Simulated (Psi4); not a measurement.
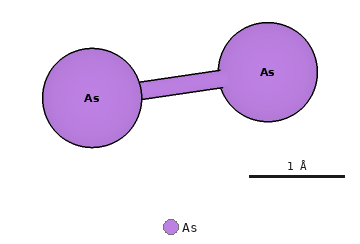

Fig. 1: The structure (ball-and-stick view, seen at a tilt).

Run report: As₂, energy and gradient calculation

System: As₂, SMILES [As]#[As].
Method: B3LYP/def2-TZVPPD, RKS (Psi4 1.11).

The geometry comes from this level: PBE0-D4/def2-TZVP.

**The program's output**
```
gradient() will perform analytic gradient computation.

   => Loading Basis Set <=

    Name: DEF2-TZVPPD
    Role: ORBITAL
    Keyword: BASIS

         ---------------------------------------------------------
                                   SCF
                              RKS Reference
                        1 Threads,   2098 MiB Core
         ---------------------------------------------------------

  ==> Geometry <==

    Molecular point group: c1
    Full point group: C_inf_v

    Geometry (in Angstrom), charge = 0, multiplicity = 1:

       Center              X                  Y                   Z               Mass
    ------------   -----------------  -----------------  -----------------  -----------------
         AS           0.000000000000     0.000000000000     0.002480000000    74.921594570000
         AS           0.000000000000     0.000000000000     2.091490000000    74.921594570000

  Running in c1 symmetry.

  Rotational constants: A = ************  B =      0.05144  C =      0.05144 [cm^-1]
  Rotational constants: A = ************  B =   1542.04835  C =   1542.04835 [MHz]
  Nuclear repulsion =  275.859848645832244

  Charge       = 0
  Multiplicity = 1
  Electrons    = 66
  Nalpha       = 33
  Nbeta        = 33

  ==> Algorithm <==

  SCF Algorithm Type is PK.
  DIIS enabled.
  MOM disabled.
  Fractional occupation disabled.
  Guess Type is SAD.
  Energy threshold   = 1.00e-09
  Density threshold  = 1.00e-08
  Integral threshold = 1.00e-12

  ==> Primary Basis <==

  Basis Set: DEF2-TZVPPD
    Blend: DEF2-TZVPPD
    Number of shells: 36
    Number of basis functions: 108
    Number of Cartesian functions: 124
    Spherical Harmonics?: true
    Max angular momentum: 3

  ==> DFT Potential <==

   => LibXC <=

    Version 7.1.2

   => Composite Functional: B3LYP <=

    B3LYP Hyb-GGA Exchange-Correlation Functional

    Deriv               =              1
    GGA                 =           TRUE
    Meta                =          FALSE

    Exchange Hybrid     =           TRUE
    MP2 Hybrid          =          FALSE

   => Exchange Functionals <=

    0.0800   Slater exchange
    0.7200         Becke 88

   => Exact (HF) Exchange <=

    0.2000               HF

   => Correlation Functionals <=

    0.1900   Vosko, Wilk & Nusair (VWN5_RPA)
    0.8100   Lee, Yang & Parr

   => LibXC Density Thresholds  <==

    XC_HYB_GGA_XC_B3LYP:  1.00E-15

   => Molecular Quadrature <=

    Radial Scheme          =       TREUTLER
    Pruning Scheme         =           NONE
    Nuclear Scheme         =       TREUTLER

    Blocking Scheme        =         OCTREE
    BS radius alpha        =              1
    Pruning alpha          =              1
    Radial Points          =             99
    Spherical Points       =            590
    Total Points           =         109028
    Total Blocks           =            952
    Max Points             =            255
    Max Functions          =            103
    Weights Tolerance      =       1.00E-15

  ==> Integral Setup <==

  Using in-core PK algorithm.
   Calculation information:
      Number of atoms:                   2
      Number of AO shells:              36
      Number of primitives:             82
      Number of atomic orbitals:       124
      Number of basis functions:       108

      Integral cutoff                 1.00e-12
      Number of threads:                 1

  Performing in-core PK
  Using 34650882 doubles for integral storage.
  We computed 205999 shell quartets total.
  Whereas there are 222111 unique shell quartets.

  ==> DiskJK: Disk-Based J/K Matrices <==

    J tasked:                  Yes
    K tasked:                  Yes
    wK tasked:                  No
    Memory [MiB]:             1293
    Schwarz Cutoff:          1E-12

  Cached 100.0% of DFT collocation blocks in 0.274 [GiB].

  Minimum eigenvalue in the overlap matrix is 8.2612863291E-04.
  Reciprocal condition number of the overlap matrix is 1.6833356550E-04.
    Using symmetric orthogonalization.

  ==> Pre-Iterations <==

  SCF Guess: Superposition of Atomic Densities via on-the-fly atomic UHF (no occupation information).

   -------------------------
    Irrep   Nso     Nmo
   -------------------------
     A        108     108
   -------------------------
    Total     108     108
   -------------------------

  ==> Iterations <==

                        Total Energy        Delta E     RMS |[F,P]|

   @RKS iter SAD: -4465.49818351391878   -4.46550e+03   0.00000e+00
   @RKS iter   1: -4469.64386019597077   -4.14568e+00   3.52030e-02 DIIS/ADIIS
   @RKS iter   2: -4468.24676457257101    1.39710e+00   4.94209e-02 DIIS/ADIIS
   @RKS iter   3: -4471.84043174395902   -3.59367e+00   2.08197e-03 DIIS/ADIIS
   @RKS iter   4: -4471.84607029928975   -5.63856e-03   3.99486e-04 DIIS/ADIIS
   @RKS iter   5: -4471.84724421026658   -1.17391e-03   2.28937e-05 DIIS
   @RKS iter   6: -4471.84724668666695   -2.47640e-06   2.08084e-06 DIIS
   @RKS iter   7: -4471.84724670410196   -1.74350e-08   1.28495e-07 DIIS
   @RKS iter   8: -4471.84724670425931   -1.57343e-10   3.30409e-08 DIIS
   @RKS iter   9: -4471.84724670426385   -4.54747e-12   7.72507e-10 DIIS
  Energy and wave function converged.

  ==> Post-Iterations <==

   Electrons on quadrature grid:
      Ntotal   =   66.0000011553 ; deviation = 1.155e-06

    Orbital Energies [Eh]
    ---------------------

    Doubly Occupied:

       1A   -425.873077     2A   -425.873068     3A    -53.854927
       4A    -53.854890     5A    -48.142744     6A    -48.142744
       7A    -48.142726     8A    -48.142726     9A    -48.140807
      10A    -48.140776    11A     -7.004590    12A     -7.004436
      13A     -5.062672    14A     -5.062672    15A     -5.062552
      16A     -5.062552    17A     -5.058507    18A     -5.057175
      19A     -1.655947    20A     -1.652091    21A     -1.652090
      22A     -1.651334    23A     -1.651334    24A     -1.650982
      25A     -1.650982    26A     -1.645213    27A     -1.645213
      28A     -1.640874    29A     -0.665923    30A     -0.480576
      31A     -0.279538    32A     -0.266127    33A     -0.266127

    Virtual:

      34A     -0.103822    35A     -0.103822    36A      0.015793
      37A      0.025114    38A      0.080477    39A      0.080477
      40A      0.103722    41A      0.106591    42A      0.131301
      43A      0.131301    44A      0.137918    45A      0.137918
      46A      0.161930    47A      0.161930    48A      0.197436
      49A      0.270244    50A      0.270244    51A      0.333271
      52A      0.343785    53A      0.343785    54A      0.376082
      55A      0.376082    56A      0.411486    57A      0.436795
      58A      0.436795    59A      0.474182    60A      0.474182
      61A      0.500968    62A      0.531495    63A      0.531495
      64A      0.610017    65A      0.637847    66A      0.910976
      67A      1.018421    68A      1.018421    69A      1.050543
      70A      1.061536    71A      1.061536    72A      1.153862
      73A      1.153862    74A      1.182219    75A      1.182219
      76A      1.229236    77A      1.229237    78A      1.240059
      79A      1.240059    80A      1.240176    81A      1.240176
      82A      1.336497    83A      1.336497    84A      1.387506
      85A      1.443948    86A      1.443948    87A      1.564533
      88A      1.763698    89A      1.763698    90A      1.788761
      91A      2.147421    92A      2.147421    93A      2.435358
      94A      2.443215    95A      2.443215    96A      3.044732
      97A      3.158101    98A      3.158102    99A      3.204864
     100A      3.204864   101A      3.225191   102A      3.225192
     103A      3.288709   104A      3.288709   105A      3.338516
     106A      3.461553   107A      5.629685   108A      6.438934

    Final Occupation by Irrep:
              A
    DOCC [    33 ]
    NA   [    33 ]
    NB   [    33 ]

  @RKS Final Energy: -4471.84724670426385

   => Energetics <=

    Nuclear Repulsion Energy =            275.8598486458322441
    One-Electron Energy =               -6779.3126812838763726
    Two-Electron Energy =                2165.2425803092710339
    DFT Exchange-Correlation Energy =    -133.6369943754908434
    Empirical Dispersion Energy =           0.0000000000000000
    VV10 Nonlocal Energy =                  0.0000000000000000
    Total Energy =                      -4471.8472467042638527

Computation Completed

Properties will be evaluated at   0.000000,   0.000000,   0.000000 [a0]

Properties computed using the SCF density matrix

 Multipole Moments:

 ------------------------------------------------------------------------------------
     Multipole            Electronic (a.u.)      Nuclear  (a.u.)        Total (a.u.)
 ------------------------------------------------------------------------------------

 L = 1.  Multiply by 2.5417464519 to convert [e a0] to [Debye]
 Dipole X            :          0.0000000            0.0000000            0.0000000
 Dipole Y            :         -0.0000000            0.0000000           -0.0000000
 Dipole Z            :       -130.5819839          130.5819839            0.0000000
 Magnitude           :                                                    0.0000000

 ------------------------------------------------------------------------------------

	total time  =         11 seconds =       0.18 minutes

         ------------------------------------------------------------
                                   SCF GRAD
         ------------------------------------------------------------

  ==> Geometry <==

    Molecular point group: c1
    Full point group: C_inf_v

    Geometry (in Angstrom), charge = 0, multiplicity = 1:

       Center              X                  Y                   Z               Mass
    ------------   -----------------  -----------------  -----------------  -----------------
         AS           0.000000000000     0.000000000000     0.002480000000    74.921594570000
         AS           0.000000000000     0.000000000000     2.091490000000    74.921594570000

  Nuclear repulsion =  275.859848645832244

  ==> Basis Set <==

  Basis Set: DEF2-TZVPPD
    Blend: DEF2-TZVPPD
    Number of shells: 36
    Number of basis functions: 108
    Number of Cartesian functions: 124
    Spherical Harmonics?: true
    Max angular momentum: 3

  ==> DirectJKGrad: Integral-Direct SCF Gradients <==

    Gradient:                    1
    J tasked:                  Yes
    K tasked:                  Yes
    wK tasked:                  No
    Integrals threads:           1
    Schwarz Cutoff:          1E-12

  ==> DFT Potential <==

   => LibXC <=

    Version 7.1.2

   => Composite Functional: B3LYP <=

    B3LYP Hyb-GGA Exchange-Correlation Functional

    Deriv               =              1
    GGA                 =           TRUE
    Meta                =          FALSE

    Exchange Hybrid     =           TRUE
    MP2 Hybrid          =          FALSE

   => Exchange Functionals <=

    0.0800   Slater exchange
    0.7200         Becke 88

   => Exact (HF) Exchange <=

    0.2000               HF

   => Correlation Functionals <=

    0.1900   Vosko, Wilk & Nusair (VWN5_RPA)
    0.8100   Lee, Yang & Parr

   => LibXC Density Thresholds  <==

    XC_HYB_GGA_XC_B3LYP:  1.00E-15

   => Molecular Quadrature <=

    Radial Scheme          =       TREUTLER
    Pruning Scheme         =           NONE
    Nuclear Scheme         =       TREUTLER

    Blocking Scheme        =         OCTREE
    BS radius alpha        =              1
    Pruning alpha          =              1
    Radial Points          =             99
    Spherical Points       =            590
    Total Points           =         109028
    Total Blocks           =            952
    Max Points             =            255
    Max Functions          =            103
    Weights Tolerance      =       1.00E-15

  -Total Gradient:
     Atom            X                  Y                   Z
    ------   -----------------  -----------------  -----------------
       1        0.000000000001     0.000000000000     0.007778963062
       2       -0.000000000001     0.000000000001    -0.007778963140

	total time  =         30 seconds =       0.50 minutes

Properties will be evaluated at   0.000000,   0.000000,   0.000000 [a0]
OEProp: No title given, name of density matrix used for the following properties is 'SCF density'

 Multipole Moments:

 ------------------------------------------------------------------------------------
     Multipole            Electronic (a.u.)      Nuclear  (a.u.)        Total (a.u.)
 ------------------------------------------------------------------------------------

 L = 1.  Multiply by 2.5417464519 to convert [e a0] to [Debye]
 Dipole X            :          0.0000000            0.0000000            0.0000000
 Dipole Y            :         -0.0000000            0.0000000           -0.0000000
 Dipole Z            :       -130.5819839          130.5819839            0.0000000
 Magnitude           :                                                    0.0000000

 ------------------------------------------------------------------------------------
  Mulliken Charges: (a.u.)
   Center  Symbol    Alpha    Beta     Spin     Total
       1    AS    16.50000 16.50000  0.00000 -0.00000
       2    AS    16.50000 16.50000  0.00000  0.00000

   Total alpha = 33.00000, Total beta = 33.00000, Total charge =  0.00000

  Lowdin Charges: (a.u.)
   Center  Symbol    Alpha    Beta     Spin     Total
       1    AS    16.50000 16.50000  0.00000 -0.00000
       2    AS    16.50000 16.50000  0.00000  0.00000

  Total alpha = 33.00000, Total beta = 33.00000, Total charge =  0.00000
```

**Standard output**
```
gradient / Eh bohr^-1
[[ 0.        0.        0.007779]
 [-0.        0.       -0.007779]]
energy = -4471.8472467043 Eh
```

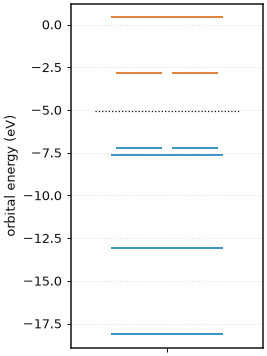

Fig. 2: Orbital energies near the frontier; the dotted line parts filled from empty levels, and levels within 0.02 eV of each other stand side by side. Highest filled −7.24 eV, lowest empty −2.83 eV, 4.41 eV apart.

The run was set up as follows.

**Input file (calc.py)**
```python
import psi4

psi4.set_memory(2200000000)
psi4.set_num_threads(1)
psi4.core.set_output_file('run.log', False)

with open('as2.xyz') as f:
    atoms = ''.join(f.readlines()[2:])
m = psi4.geometry('0 1\n' + atoms + 'symmetry c1\nno_reorient\nno_com')

options = {'basis': 'def2-TZVPPD', 'puream': True, 'e_convergence': 1e-09, 'd_convergence': 1e-08, 'scf_type': 'pk', 'dft_radial_points': 99, 'dft_spherical_points': 590}
psi4.set_options(options)

e, wfn = psi4.gradient("B3LYP", return_wfn=True)
psi4.oeprop(wfn, "LOWDIN_CHARGES", "DIPOLE", "MULLIKEN_CHARGES")
print('gradient / Eh bohr^-1')
print(e.np.round(6))
print(f'energy = {wfn.energy():.10f} Eh')
```

**File as2.xyz**
```
2
As2
As     0.000000     0.000000     0.002480
As     0.000000     0.000000     2.091490
```

Launch command:
```bash
python calc.py
```

**Key numbers**

```json
{"quantity": "outcome", "value": "converged"}
{"quantity": "total energy", "value": "−4471.847247 hartree"}
{"quantity": "basis functions", "value": "108"}
{"quantity": "largest force", "value": "0.400 eV/Å"}
{"quantity": "HOMO", "value": "−7.24 eV"}
{"quantity": "LUMO", "value": "−2.83 eV"}
{"quantity": "dipole moment", "value": "0.00 D"}
{"quantity": "hardware", "value": "1 thread of AMD EPYC (Zen 3), 176 GiB of memory available, shared host"}
{"quantity": "wall time", "value": "44 s"}
{"quantity": "peak memory", "value": "0.77 GiB"}
```
